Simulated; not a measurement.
**N on graphene monolayer: molecular dynamics**

The plan is to see how the atoms of the slab or sheet move when hot. The start is relaxed first. Runs: 40 steps of 1 fs at constant energy, with velocities drawn for 1000 K; 50 steps of 1 fs at constant energy, with velocities drawn for 750 K. The slab cell is 3×3, 1 layer thick, and the adsorbate is set down on it by hand.

Program: an electronic-structure code. Level of theory: DFT PBE+D3(BJ), plane waves, PAW, scalar-relativistic, collinear spin. These are calculated values, not measurements.

## 1. The system as given

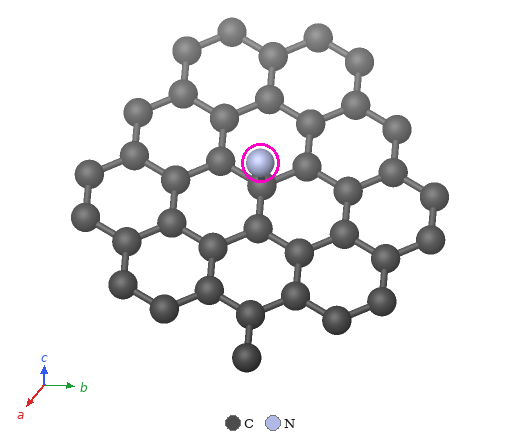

Start, viewed from above, slightly tilted; carbon dark grey, nitrogen light blue. Each atom of the cell is drawn once, at one copy chosen for all pictures, so bonds across the cell's faces may be missing, with copies of the slab's atoms added to fill out the patch. Ringed: N19.

As a file:

```
C N
1.0
     7.39800    0.00000    0.00000
    -3.69900    6.40686    0.00000
     0.00000    0.00000   12.00000
C N
18 1
Cartesian
  0.0000 0.0000 1.0000
  1.2330 0.7119 1.0000
  -1.2330 2.1356 1.0000
  0.0000 2.8475 1.0000
  -2.4660 4.2712 1.0000
  -1.2330 4.9831 1.0000
  2.4660 0.0000 1.0000
  3.6990 0.7119 1.0000
  1.2330 2.1356 1.0000
  2.4660 2.8475 1.0000
  0.0000 4.2712 1.0000
  1.2330 4.9831 1.0000
  4.9320 0.0000 1.0000
  6.1650 0.7119 1.0000
  3.6990 2.1356 1.0000
  4.9320 2.8475 1.0000
  2.4660 4.2712 1.0000
  3.6990 4.9831 1.0000
  5.0539 0.0281 2.4900
```

## 2. Relaxing the start

File input.yaml:

```yaml
crystal:
  lattice:
    - [7.398, 0.0, 0.0]
    - [-3.699, 6.406856, 0.0]
    - [0.0, 0.0, 12.0]
  atoms:
    - { symbol: C, position: [0.0, 0.0, 0.0833333] }
    - { symbol: C, position: [0.2222222, 0.1111111, 0.0833333] }
    - { symbol: C, position: [0.0, 0.3333333, 0.0833333] }
    - { symbol: C, position: [0.2222222, 0.4444444, 0.0833333] }
    - { symbol: C, position: [0.0, 0.6666667, 0.0833333] }
    - { symbol: C, position: [0.2222222, 0.7777778, 0.0833333] }
    - { symbol: C, position: [0.3333333, 0.0, 0.0833333] }
    - { symbol: C, position: [0.5555556, 0.1111111, 0.0833333] }
    - { symbol: C, position: [0.3333333, 0.3333333, 0.0833333] }
    - { symbol: C, position: [0.5555556, 0.4444444, 0.0833333] }
    - { symbol: C, position: [0.3333333, 0.6666667, 0.0833333] }
    - { symbol: C, position: [0.5555556, 0.7777778, 0.0833333] }
    - { symbol: C, position: [0.6666667, 0.0, 0.0833333] }
    - { symbol: C, position: [0.8888889, 0.1111111, 0.0833333] }
    - { symbol: C, position: [0.6666667, 0.3333333, 0.0833333] }
    - { symbol: C, position: [0.8888889, 0.4444444, 0.0833333] }
    - { symbol: C, position: [0.6666667, 0.6666667, 0.0833333] }
    - { symbol: C, position: [0.8888889, 0.7777778, 0.0833333] }
    - { symbol: "N", position: [0.6853381, 0.0043919, 0.2075], spin: 1.0 }
magnetization:
  spin_polarized: true
basis:
  ecutwfc: 420.0
kpoints:
  mp_grid: { grid: [2, 2, 1] }
hamiltonian:
  xc: pbe
  dispersion: d3bj
  pseudopotentials: { kind: paw, paw: { folder: soft_1 } }
scf:
  occupations: { method: fermi_dirac, width: 0.02 }
  lower_state_search: "off"
relax:
  f_tol: 0.08
  max_steps: 25
  adjacent_minimum: "off"
```

Started as:

```bash
$ dft run input.yaml --threads 1 --pin off --max-ram 3072MiB --backend cpu --events-out ev --progress --plain --runs-dir out
```

Output, cut to the lines that bear on the results:

```text
Warning: RAYON_NUM_THREADS=1 ignored (pool sized by the plan → 1); use --threads N
[...]
Pseudopotentials: kind: paw
Pseudopotential: C, paw, valence charge 4, recommended cutoff 420 eV (normal), <dir>
Pseudopotential: N, paw, valence charge 5, recommended cutoff 420 eV (normal), <dir>
Functional definition: PBE
[...]
Crystal: 19 atoms, lattice volume = 568.775 Å³
Basis set: ecut = 420 eV, 11177 PW (Γ), exchange–correlation on 100×100×162 points (8 copies of the dense FFT grid, shifted against one another)
Bands: 58, of which v1, the nominal top of the filled ones, is band 39 counted from 1 (38 counted from 0)
Symmetry: 1 space group operations
Space group: P1 (ITA 1), of the structure as read, at distance tolerance 8.3e-5 Å
[...]
spin=Collinear: LDOS preconditioning applied to the charge; magnetization (m = ρ↑ − ρ↓) channel mixes plain (no charge-response kernel on spin).
[...]
spin-set hold released at iteration 9 (site moments contracting): the magnetisation degrees of freedom join the quasi-Newton model from the next iteration; the mixer history was flushed
[...]
SCF iter  20: F=-4896.647672 eV  HF=-4896.647672 eV  |F-HF|=2.12e-7  |Δ(HF+E_count)|=   2.46e-6  Δρ=2.45e-5 (↑6.68e-6 ↓2.45e-5)  dr2=1.93e-6  dr2_m=9.32e-7  M=1.000 μB ∫|m|=1.728 μB  ethr=6.05e-9  ⟨swp⟩=1.0  Hψ=1160  notcnv=0
[...]
relax step   1: F+E_penalty+E_count = -4896.64767164 eV  Δ(F+E_penalty+E_count) = +0.000e0 eV  max|allowed force component| = 1.452e0 eV/Å  Δτ_max = 0.0000 Å  (20 SCF iters, dr2 threshold 1.00e-4 eV, accepted)
[...]
Starting moments: Σ|m| = 1 μB on 1 of 19 sites; this step starts from the density that it was given
[...]
[...]
```

## 3. More of the same log: start relaxed

Output, continued:

```text
preconditioner: auto → Resta (q_TF=auto, 1.955 Å⁻¹)  ε∞=1.9  [insulator: Δε(μ)=0.089 eV  Ē_g=14.498 eV  σ=0.020 eV  W_gap=0.80  n_scr=66 (ndim 8)  ℏωp=13.7 eV  f_vac=0.666  D(μ)=2.37/eV (n_scr^D=2)  ε∞_Penn≈1.9  vacuum switching on, ρ_ref=1.5e-2 e/Å³]
spin=Collinear: Resta preconditioning applied to the charge; magnetization (m = ρ↑ − ρ↓) channel mixes plain (no charge-response kernel on spin).
relax step   2: F+E_penalty+E_count = -4896.83840452 eV  Δ(F+E_penalty+E_count) = -1.907e-1 eV  max|allowed force component| = 1.108e0 eV/Å  Δτ_max = 0.0664 Å  (16 SCF iters, dr2 threshold 1.00e-4 eV, accepted)
preconditioner: auto → Resta (q_TF=auto, 1.955 Å⁻¹)  ε∞=1.9  [insulator: Δε(μ)=0.287 eV  Ē_g=14.280 eV  σ=0.020 eV  W_gap=1.00  n_scr=66 (ndim 8)  ℏωp=13.7 eV  f_vac=0.662  D(μ)=0.03/eV (n_scr^D=0)  ε∞_Penn≈1.9  vacuum switching on, ρ_ref=1.5e-2 e/Å³]
spin=Collinear: Resta preconditioning applied to the charge; magnetization (m = ρ↑ − ρ↓) channel mixes plain (no charge-response kernel on spin).
preconditioner: auto → LDOS  [metal: Δε(μ)=0.041 eV  Ē_g=14.268 eV  σ=0.020 eV  W_gap=0.48  n_scr=66 (ndim 8)  ℏωp=13.7 eV  f_vac=0.662  D(μ)=4.88/eV (n_scr^D=22)]
spin=Collinear: LDOS preconditioning applied to the charge; magnetization (m = ρ↑ − ρ↓) channel mixes plain (no charge-response kernel on spin).
relax step   3: F+E_penalty+E_count = -4897.07347490 eV  Δ(F+E_penalty+E_count) = -2.351e-1 eV  max|allowed force component| = 1.339e0 eV/Å  Δτ_max = 0.1934 Å  (12 SCF iters, dr2 threshold 7.68e-5 eV, accepted)
preconditioner: auto → Resta (q_TF=auto, 1.955 Å⁻¹)  ε∞=1.9  [insulator: Δε(μ)=0.309 eV  Ē_g=14.264 eV  σ=0.020 eV  W_gap=1.00  n_scr=66 (ndim 8)  ℏωp=13.7 eV  f_vac=0.663  D(μ)=0.01/eV (n_scr^D=0)  ε∞_Penn≈1.9  vacuum switching on, ρ_ref=1.5e-2 e/Å³]
spin=Collinear: Resta preconditioning applied to the charge; magnetization (m = ρ↑ − ρ↓) channel mixes plain (no charge-response kernel on spin).
relax step   4: F+E_penalty+E_count = -4897.18830711 eV  Δ(F+E_penalty+E_count) = -1.148e-1 eV  max|allowed force component| = 1.106e0 eV/Å  Δτ_max = 0.0455 Å  (8 SCF iters, dr2 threshold 1.00e-4 eV, accepted)
preconditioner: auto → LDOS  [metal: Δε(μ)=0.036 eV  Ē_g=14.303 eV  σ=0.020 eV  W_gap=0.41  n_scr=66 (ndim 8)  ℏωp=13.7 eV  f_vac=0.665  D(μ)=6.41/eV (n_scr^D=22)]
spin=Collinear: LDOS preconditioning applied to the charge; magnetization (m = ρ↑ − ρ↓) channel mixes plain (no charge-response kernel on spin).
relax step   5: F+E_penalty+E_count = -4897.60986430 eV  Δ(F+E_penalty+E_count) = -4.216e-1 eV  max|allowed force component| = 1.785e0 eV/Å  Δτ_max = 0.1937 Å  (12 SCF iters, dr2 threshold 1.00e-4 eV, accepted)
preconditioner: auto → Resta (q_TF=auto, 1.955 Å⁻¹)  ε∞=1.9  [insulator: Δε(μ)=0.123 eV  Ē_g=14.385 eV  σ=0.020 eV  W_gap=0.53  n_scr=66 (ndim 8)  ℏωp=13.7 eV  f_vac=0.668  D(μ)=7.42/eV (n_scr^D=34)  ε∞_Penn≈1.9  vacuum switching on, ρ_ref=1.5e-2 e/Å³]
spin=Collinear: Resta preconditioning applied to the charge; magnetization (m = ρ↑ − ρ↓) channel mixes plain (no charge-response kernel on spin).
relax step   6: F+E_penalty+E_count = -4898.03136205 eV  Δ(F+E_penalty+E_count) = -4.215e-1 eV  max|allowed force component| = 1.191e0 eV/Å  Δτ_max = 0.1951 Å  (14 SCF iters, dr2 threshold 1.00e-4 eV, accepted)
preconditioner: auto → Resta (q_TF=auto, 1.955 Å⁻¹)  ε∞=1.9  [insulator: Δε(μ)=0.203 eV  Ē_g=14.373 eV  σ=0.020 eV  W_gap=0.61  n_scr=66 (ndim 8)  ℏωp=13.7 eV  f_vac=0.667  D(μ)=8.11/eV (n_scr^D=36)  ε∞_Penn≈1.9  vacuum switching on, ρ_ref=1.5e-2 e/Å³]
spin=Collinear: Resta preconditioning applied to the charge; magnetization (m = ρ↑ − ρ↓) channel mixes plain (no charge-response kernel on spin).
preconditioner: auto → LDOS  [metal: Δε(μ)=0.001 eV  Ē_g=14.370 eV  σ=0.020 eV  W_gap=0.01  n_scr=66 (ndim 8)  ℏωp=13.7 eV  f_vac=0.667  D(μ)=6.49/eV (n_scr^D=34)]
spin=Collinear: LDOS preconditioning applied to the charge; magnetization (m = ρ↑ − ρ↓) channel mixes plain (no charge-response kernel on spin).
relax step   7: F+E_penalty+E_count = -4898.14010474 eV  Δ(F+E_penalty+E_count) = -1.087e-1 eV  max|allowed force component| = 1.106e0 eV/Å  Δτ_max = 0.0910 Å  (8 SCF iters, dr2 threshold 1.00e-4 eV, accepted)
preconditioner: auto → Resta (q_TF=auto, 1.955 Å⁻¹)  ε∞=1.9  [insulator: Δε(μ)=0.105 eV  Ē_g=14.332 eV  σ=0.020 eV  W_gap=0.50  n_scr=66 (ndim 8)  ℏωp=13.7 eV  f_vac=0.667  D(μ)=6.59/eV (n_scr^D=34)  ε∞_Penn≈1.9  vacuum switching on, ρ_ref=1.5e-2 e/Å³]
spin=Collinear: Resta preconditioning applied to the charge; magnetization (m = ρ↑ − ρ↓) channel mixes plain (no charge-response kernel on spin).
relax step   8: F+E_penalty+E_count = -4898.17321965 eV  Δ(F+E_penalty+E_count) = -3.311e-2 eV  max|allowed force component| = 2.859e-1 eV/Å  Δτ_max = 0.0393 Å  (7 SCF iters, dr2 threshold 1.00e-4 eV, accepted)
preconditioner: auto → Resta (q_TF=auto, 1.955 Å⁻¹)  ε∞=1.9  [insulator: Δε(μ)=0.181 eV  Ē_g=14.343 eV  σ=0.020 eV  W_gap=0.51  n_scr=66 (ndim 8)  ℏωp=13.7 eV  f_vac=0.667  D(μ)=6.41/eV (n_scr^D=22)  ε∞_Penn≈1.9  vacuum switching on, ρ_ref=1.5e-2 e/Å³]
spin=Collinear: Resta preconditioning applied to the charge; magnetization (m = ρ↑ − ρ↓) channel mixes plain (no charge-response kernel on spin).
relax step   9: F+E_penalty+E_count = -4898.17482793 eV  Δ(F+E_penalty+E_count) = -1.608e-3 eV  max|allowed force component| = 1.380e-1 eV/Å  Δτ_max = 0.0107 Å  (10 SCF iters, accepted)
preconditioner: auto → Resta (q_TF=auto, 1.955 Å⁻¹)  ε∞=1.9  [insulator: Δε(μ)=0.173 eV  Ē_g=14.346 eV  σ=0.020 eV  W_gap=0.51  n_scr=66 (ndim 8)  ℏωp=13.7 eV  f_vac=0.667  D(μ)=6.59/eV (n_scr^D=34)  ε∞_Penn≈1.9  vacuum switching on, ρ_ref=1.5e-2 e/Å³]
spin=Collinear: Resta preconditioning applied to the charge; magnetization (m = ρ↑ − ρ↓) channel mixes plain (no charge-response kernel on spin).
relax step  10: F+E_penalty+E_count = -4898.17568137 eV  Δ(F+E_penalty+E_count) = -8.534e-4 eV  max|allowed force component| = 4.761e-2 eV/Å  Δτ_max = 0.0061 Å  (8 SCF iters, accepted)
Magnetization: 0.5001 μB (38.7500 up, 38.2500 down)
Absolute magnetization: 0.7089 μB (∫|ρ↑−ρ↓|, with the PAW one-centre terms)
Spin contamination: 0.0837 ħ² per cell (⟨S²⟩ above its minimum at these occupations)
Per-site moments (μB) at R_I (Å): [(0.005019641280726827, 0.580274239291883), (-0.0004967774023101602, 0.580587105886803), (0.0050196688525897684, 0.5803208783278663), (-0.0004883292978955769, 0.5805982125393162), (0.0002620043516476992, 0.5815005434731828), (0.0009838178921511673, 0.5815005434731828), (-0.0005930499446995044, 0.580454457956099), (0.0051724841724892345, 0.5804448808695166), (0.0009350872229576137, 0.5814760572886124), (0.0003086742553939884, 0.5814760572886124), (-0.0006002023920154151, 0.5804296533368322), (0.005172415441993993, 0.5803955201518773), (-0.002713099697077325, 0.6011495168542165), (-0.002683795393409471, 0.6012509995411828), (-0.0037400532475089943, 0.5804448808695166), (-0.003586795114122058, 0.5803208783278663), (-0.003742856058202765, 0.5803955201518773), (-0.0035891148776849117, 0.580274239291883), (0.2792333504337851, 0.6011495168542165)]
Free energy (F): -4898.175681 eV
Harris-Foulkes:  -4898.175681 eV  (|F-HF|=2.86e-9)
Internal energy: -4898.168167 eV  (E = F + TS)
E sigma→0 (E₀):  -4898.171924 eV
Entropy (-TS):   -0.007514 eV (-0.395 meV/atom)
Fermi energy:    -1.466221 eV
[...]
--- Per-component energies (eV) ---
  E_band       = -801.733857
  E_kinetic    = 1720.781992
  E_local      = -17671.817202  (includes V_loc(G=0)·N_el)
  E_nonlocal   = 458.089602
  E_hartree    = 7983.077926
  E_xc         = -903.382072
  E_vxc        = -1114.317185  (∫ρ·V_xc dr)
  E_paw        = -1929.056795  (= ΣΔE_a)
  E_vpaw       = -160.628525  (= ΣTr[D̂ρ^β])
  E_aug_tail   = 0.001127  (compensation charges beyond the density's cutoff)
  E_ewald      = 5445.828015
  E_disp       = -1.690759  (pairwise vdW)
  E_smearing   = -0.007514  (= −TS)
  E_closure    = -0.000000  (closes the sum)
  Σ components = -4898.175681   (vs F -4898.175681, Δ=0.00e0)
--- Forces (eV/Å), atoms counted from 1 ---
  atom   1  C      0.00829163     0.04760806    -0.00942585
  atom   2  C     -0.00701462    -0.04176621     0.00195315
  atom   3  C      0.04424416    -0.01534221    -0.01068381
  atom   4  C     -0.04458307     0.01934293    -0.00112377
  atom   5  C     -0.00998035    -0.00404950     0.02864554
  atom   6  C     -0.01615232    -0.01398078    -0.00928177
  atom   7  C     -0.00319390     0.03933991     0.00156587
  atom   8  C      0.00812752    -0.02777175    -0.00854586
  atom   9  C      0.01988185     0.00633950    -0.00465677
  atom  10  C      0.01898873     0.01110652     0.02765890
  atom  11  C      0.02683013    -0.02170395     0.00220758
  atom  12  C     -0.02212324     0.02539748    -0.00292315
  atom  13  C      0.00080983    -0.00109140     0.00850023
  atom  14  C     -0.00996281    -0.00191117     0.01747337
  atom  15  C     -0.01302121     0.01395156    -0.01110566
  atom  16  C     -0.01928927     0.01966590    -0.00713291
  atom  17  C      0.01208874    -0.01872242    -0.01086134
  atom  18  C      0.00653432    -0.03333995    -0.00813893
  atom  19  N     -0.00047092    -0.00307304    -0.00414546
  max |Σ_I F_I| component: 2.06e-5 eV/Å
--- Relaxed structure (10 steps of the walk, 10 accepted, 0 SCFs on fresh bases) ---
  F+E_penalty+E_count = -4898.17568137 eV   max|allowed force component| = 4.761e-2 eV/Å
  atoms:
    - { symbol: C, position: [-0.002020873545622304, -0.004641172249399828, 0.08419065166418568] }
    - { symbol: C, position: [0.21704252654941739, 0.10799964062873475, 0.07559150280376518] }
    - { symbol: C, position: [-0.0020240579322005625, 0.33542595616444215, 0.0842086268800594] }
    - { symbol: C, position: [0.2170437262002672, 0.44184158597071865, 0.07561196848023306] }
    - { symbol: C, position: [-0.0033428040769178935, 0.6647346286193448, 0.0774343504508962] }
    - { symbol: C, position: [0.21668219975961628, 0.7747505684571032, 0.07667074887028676] }
    - { symbol: C, position: [0.3287851224694357, -0.0022892764254996483, 0.07563786431091013] }
    - { symbol: C, position: [0.5477920109045225, 0.11032717341111033, 0.08428121481849782] }
    - { symbol: C, position: [0.32911800137607605, 0.33096935864069726, 0.07661622240725771] }
    - { symbol: C, position: [0.5491329766940082, 0.4409758932458151, 0.07744012710163795] }
    - { symbol: C, position: [0.32879225864402206, 0.6638800128733882, 0.07562902246783174] }
    - { symbol: C, position: [0.5477943318217631, 0.7702769834457607, 0.08424033226991329] }
    - { symbol: C, position: [0.6537556500903936, -0.0067152443238630115, 0.11030325819132998] }
    - { symbol: C, position: [0.8920981969652538, 0.1124462299602027, 0.11019624842365358] }
    - { symbol: C, position: [0.6608512649174269, 0.32986084688788375, 0.0814590657938512] }
    - { symbol: C, position: [0.8849669789231841, 0.4419060685755221, 0.08142630933383938] }
    - { symbol: C, position: [0.6608435561344606, 0.663810283152885, 0.08143847366508379] }
    - { symbol: C, position: [0.8849739126949107, 0.7758870465026935, 0.08141868571915667] }
    - { symbol: N, position: [0.7730532214099818, 0.05294521646245977, 0.2137047263476104] }
```

It took 3.8 min on 1 thread of Arm Neoverse V1, shared host; peak memory 0.85 GiB.

Relaxation path:

```csv
step,energy from step 1 (eV/cell),largest force component (eV/Å)
1,0.0000,1.4518
2,-0.1907,1.1083
3,-0.4258,1.3391
4,-0.5406,1.1060
5,-0.9622,1.7854
6,-1.3837,1.1908
7,-1.4924,1.1060
8,-1.5255,0.2858
9,-1.5272,0.1380
10,-1.5280,0.0476
```

Step 1 is the start.

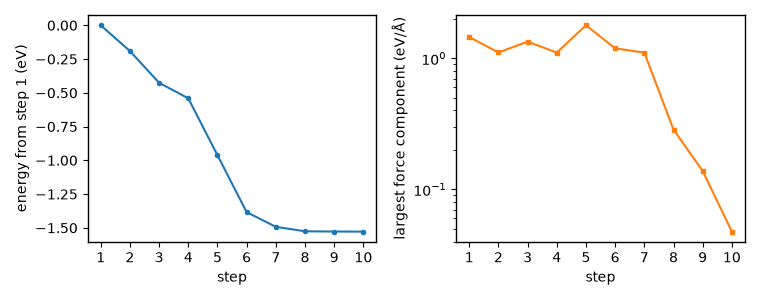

How energy and force went from step to step.

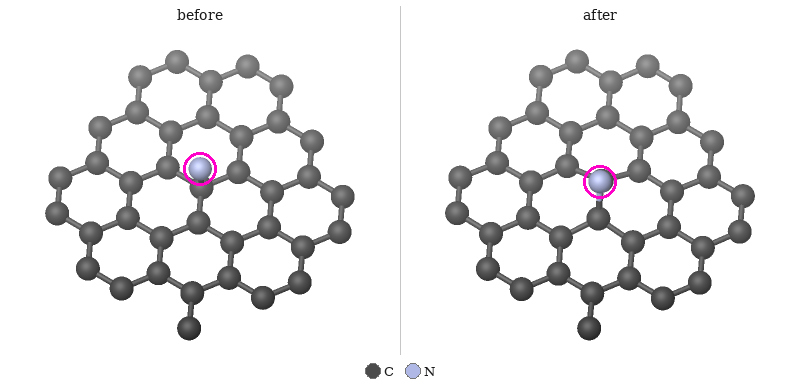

Before and after, at one scale. Each atom of the cell is drawn once, at one copy chosen for all pictures, so bonds across the cell's faces may be missing, with copies of the slab's atoms added to fill out the patch.

Largest move: N19, 0.57 Å.

## 4. Run 1

40 steps of 1 fs at constant energy, with velocities drawn for 1000 K, from the relaxed start.

File input.yaml:

```yaml
crystal:
  lattice:
    - [7.398, 0.0, 0.0]
    - [-3.699, 6.406856, 0.0]
    - [0.0, 0.0, 12.0]
  atoms:
    - { symbol: C, position: [-0.00202087, -0.00464117, 0.08419065] }
    - { symbol: C, position: [0.21704253, 0.10799964, 0.0755915] }
    - { symbol: C, position: [-0.00202406, 0.33542596, 0.08420863] }
    - { symbol: C, position: [0.21704373, 0.44184159, 0.07561197] }
    - { symbol: C, position: [-0.0033428, 0.66473463, 0.07743435] }
    - { symbol: C, position: [0.2166822, 0.77475057, 0.07667075] }
    - { symbol: C, position: [0.32878512, -0.00228928, 0.07563786] }
    - { symbol: C, position: [0.54779201, 0.11032717, 0.08428121] }
    - { symbol: C, position: [0.329118, 0.33096936, 0.07661622] }
    - { symbol: C, position: [0.54913298, 0.44097589, 0.07744013] }
    - { symbol: C, position: [0.32879226, 0.66388001, 0.07562902] }
    - { symbol: C, position: [0.54779433, 0.77027698, 0.08424033] }
    - { symbol: C, position: [0.65375565, -0.00671524, 0.11030326] }
    - { symbol: C, position: [0.8920982, 0.11244623, 0.11019625] }
    - { symbol: C, position: [0.66085126, 0.32986085, 0.08145907] }
    - { symbol: C, position: [0.88496698, 0.44190607, 0.08142631] }
    - { symbol: C, position: [0.66084356, 0.66381028, 0.08143847] }
    - { symbol: C, position: [0.88497391, 0.77588705, 0.08141869] }
    - { symbol: "N", position: [0.77305322, 0.05294522, 0.21370473], spin: 0.28 }
magnetization:
  spin_polarized: true
basis:
  ecutwfc: 420.0
kpoints:
  mp_grid: { grid: [2, 2, 1] }
hamiltonian:
  xc: pbe
  dispersion: d3bj
  pseudopotentials: { kind: paw, paw: { folder: soft_1 } }
scf:
  occupations: { method: fermi_dirac, width: 0.02 }
  lower_state_search: "off"
md:
  timestep: 1
  n_steps: 40
  ensemble: nve
  temperature: 1000.0
  initial_velocities: maxwell_boltzmann
  seed: 202023
```

Started as:

```bash
$ dft run input.yaml --threads 1 --pin off --max-ram 3072MiB --backend cpu --events-out ev --progress --plain --runs-dir out
```

Output, cut to the lines that bear on the results:

```text
Warning: md: disabling space-group detection — thermal motion breaks the input geometry's symmetry, so no spatial operation reduces the k-mesh or symmetrises the density; time reversal is kept, so that k and −k are solved as one point where they differ and the mesh holds both, and exact [...]
Warning: RAYON_NUM_THREADS=1 ignored (pool sized by the plan → 1); use --threads N
[...]
Pseudopotentials: kind: paw
Pseudopotential: C, paw, valence charge 4, recommended cutoff 420 eV (normal), <dir>
Pseudopotential: N, paw, valence charge 5, recommended cutoff 420 eV (normal), <dir>
Functional definition: PBE
[...]
md step     6: t =     6.00 fs  T =   309.7 K  F+E_penalty+E_count = -4896.54777714 eV  E_kin = 0.720636 eV  conserved = -4895.82714137 eV  (10 SCF iters)
[...]
md step     9: t =     9.00 fs  T =   377.0 K  F+E_penalty+E_count = -4896.71341233 eV  E_kin = 0.877076 eV  conserved = -4895.83633605 eV  (11 SCF iters)
[...]
md step    11: t =    11.00 fs  T =   467.6 K  F+E_penalty+E_count = -4896.92886897 eV  E_kin = 1.088060 eV  conserved = -4895.84080889 eV  (13 SCF iters)
[...]
md step    12: t =    12.00 fs  T =   471.5 K  F+E_penalty+E_count = -4896.93773895 eV  E_kin = 1.096967 eV  conserved = -4895.84077186 eV  (16 SCF iters)
```

## 5. The output, continued: dynamics from the start

The log, continued, cut to the lines that bear on the results:

```text
[...]
spin=Collinear: Resta preconditioning applied to the charge; magnetization (m = ρ↑ − ρ↓) channel mixes plain (no charge-response kernel on spin).
[...]
spin=Collinear: LDOS preconditioning applied to the charge; magnetization (m = ρ↑ − ρ↓) channel mixes plain (no charge-response kernel on spin).
[...]
  atom   4  C     -1.43118067    -2.20530088     0.33504838
  atom   5  C     -3.42089761     2.31559300    -0.92547807
  atom   6  C      1.12925502    -2.51453689     0.53714594
  atom   7  C     -2.35340164     0.61250303     1.57140448
  atom   8  C      1.57589641    -1.56451195     0.35061622
[...]
--- MD trajectory: 40 steps, t = 0.0 → 40.0 fs ---
  final state: T = 349.3 K   F+E_penalty+E_count = -4896.64380974 eV   E_kin = 0.812755 eV
  conserved energy: peak-to-peak 2.186e-2 eV (1.151e-3 eV/atom) over 40.0 fs
```

Wall time 16 min (1 thread of Arm Neoverse V1, shared host); peak memory 0.88 GiB.

(Continued in part 2 of 3.)
